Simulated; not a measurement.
**C2H10Si4: single point in a Gaussian basis, by script**

The task is a single point in a Gaussian basis, for C2H10Si4.

Program: an electronic-structure code through its Python package. Level of theory: B3LYP/def2-SVP. These are calculated values, not measurements.

### Step 1. The system

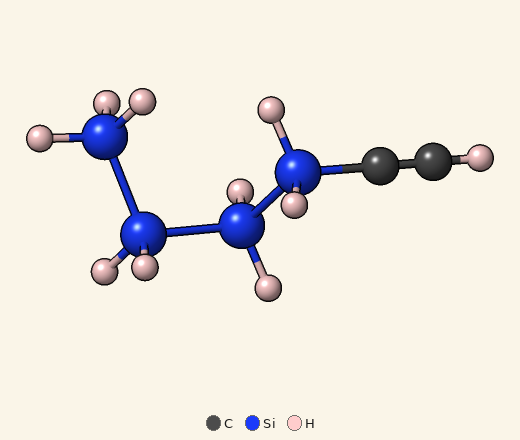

The starting structure, viewed from a chosen angle; carbon dark grey, silicon blue, hydrogen pink.

The script holds or builds the structure itself.

### Step 2. Script

Input file energy_c2h10si4.py:

```python
from pathlib import Path
import json

import dft as az
import numpy as np

molecule = (
    az.Crystal.molecule()
    .atom("C", (4.0489, 1.5957, 0.7265))
    .atom("C", (2.9521, 1.1165, 0.825))
    .atom("Si", (1.245, 0.3725, 0.9841))
    .atom("Si", (0.5805, -0.5159, -1.0311))
    .atom("Si", (-1.4671, -1.4888, -0.6739))
    .atom("Si", (-2.9146, 0.182, -0.0525))
    .atom("H", (5.0226, 2.0216, 0.6414))
    .atom("H", (1.2422, -0.6904, 2.0234))
    .atom("H", (0.274, 1.4169, 1.4019))
    .atom("H", (1.5509, -1.5428, -1.5094))
    .atom("H", (0.4703, 0.537, -2.0812))
    .atom("H", (-1.9411, -2.1565, -1.92))
    .atom("H", (-1.3643, -2.5275, 0.3901))
    .atom("H", (-4.2883, -0.3534, 0.1385))
    .atom("H", (-2.9509, 1.2461, -1.0893))
    .atom("H", (-2.4604, 0.7869, 1.2263))
)

base = molecule.calculation()
base = base.basis(gaussian="def2-SVP")
base = base.functional("b3lyp")
base = base.forces().orbitals()
out = base.run(threads=1, pin="off", runs_dir="c2h10si4_runs")
summary = out.report

print(f"E = {summary['free_energy_ev']:.6f} eV = {summary['free_energy_ev'] / 27.211386246:.7f} Ha")
print("converged:", summary["converged"], " doubts:", summary["published_state_doubts"] or "none")

symbols = [site.symbol for site in molecule.cartesian_sites]
forces = np.array(summary["forces_ev_ang"])
print("largest force", round(float(np.linalg.norm(forces, axis=1).max()), 4), "eV/A, rms", round(float(np.sqrt((forces ** 2).mean())), 4))

charges = summary["charge_distribution"]
print("dipole moment", round(4.803205 * float(np.linalg.norm(charges["dipole_moment_e_ang"])), 3), "D")
print("Mulliken:", [(s, round(q, 3)) for s, q in zip(symbols, charges["mulliken_charges_e"])])

lines = Path(summary["orbitals_path"]).read_text().splitlines()
field_of = lambda key: [line.split("=")[1].strip() for line in lines if line.startswith(key)]
orbitals = [(27.211386 * float(e), s, float(n)) for e, s, n in zip(field_of("Ene="), field_of("Spin="), field_of("Occup="))]
homo = max(e for e, _, n in orbitals if n > 0.5)
lumo = min(e for e, _, n in orbitals if n < 0.5)
print(f"HOMO {homo:.3f} eV, LUMO {lumo:.3f} eV, gap {lumo - homo:.3f} eV")
with open("c2h10si4.json", "w") as handle:
    json.dump({k: summary[k] for k in ("free_energy_ev", "reference_energy_ev", "n_occupied", "n_virtual")}, handle, indent=1)
```

### Step 3. Launch

Command:

```sh
$ python energy_c2h10si4.py
```

The log of the run:

```text
E = -33736.150495 eV = -1239.7806635 Ha
converged: True  doubts: none
largest force 2.402 eV/A, rms 0.4683
dipole moment 0.34 D
Mulliken: [('C', -0.224), ('C', 0.04), ('Si', 0.311), ('Si', 0.11), ('Si', 0.092), ('Si', 0.229), ('H', 0.008), ('H', -0.068), ('H', -0.063), ('H', -0.053), ('H', -0.056), ('H', -0.056), ('H', -0.06), ('H', -0.067), ('H', -0.072), ('H', -0.071)]
HOMO -7.457 eV, LUMO -0.458 eV, gap 7.000 eV
```

It took 11 s on 1 thread of Arm Neoverse V1, shared host; peak memory 0.44 GiB.

File c2h10si4.json afterwards:

```json
{
 "free_energy_ev": -33736.150495302594,
 "reference_energy_ev": -33736.150495302594,
 "n_occupied": [
  39,
  39
 ],
 "n_virtual": [
  111,
  111
 ]
}
```

Lines on the test bed's own set-up are left out of the output.

### Step 4. The run's own record

The report of the run holds:

```csv
item,value
SCF cycles in all,16
orbitals,150
total energy (eV),-33736.15050
```

### Step 5. Orbitals and fields

The fields below are evaluated on a grid from the run's orbitals.

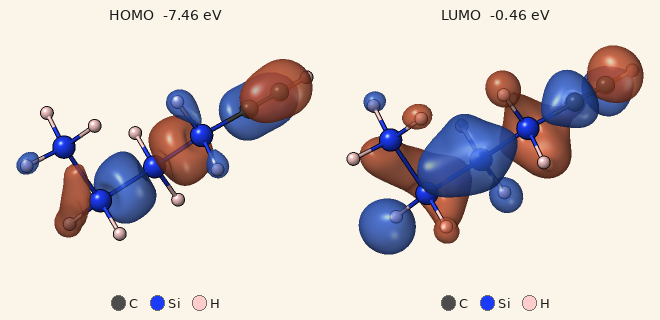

Frontier orbitals at B3LYP/def2-SVP; each surface holds 70 % of the orbital's density, blue and red mark the sign.

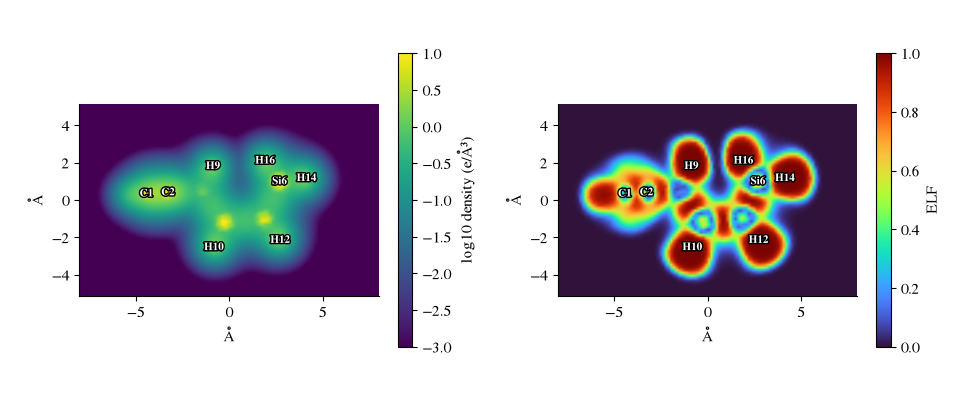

Density (left) and ELF (right) in a plane through or near 8 of the atoms.

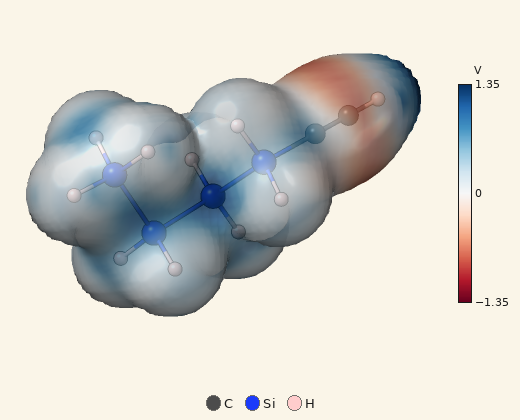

Electrostatic potential on the surface of density 0.002 e/bohr³; red is low, blue high. It runs from -0.69 V near C2 to 1.35 V near H7.

### Step 6. Results

```
                                        quantity           value
                                    total energy  -33736.1505 eV
                                   largest force      2.402 eV/Å
                                   dipole moment          0.34 D
HOMO-LUMO gap of the mean field (B3LYP/def2-SVP)         7.00 eV
```

**Reading.** Forces reach 2.40 eV/Å, so the atoms aren't at rest. The geometry is a force-field or estimated start, not a minimum of this method, and the basis set is short of its limit. b3lyp holds the VWN-RPA fit, as in Gaussian; the form of ORCA and Turbomole is b3lyp5. Levels such as HOMO and LUMO are orbital energies: with these approximate functionals they aren't the ionisation energy and electron affinity, and their gap isn't the fundamental gap.
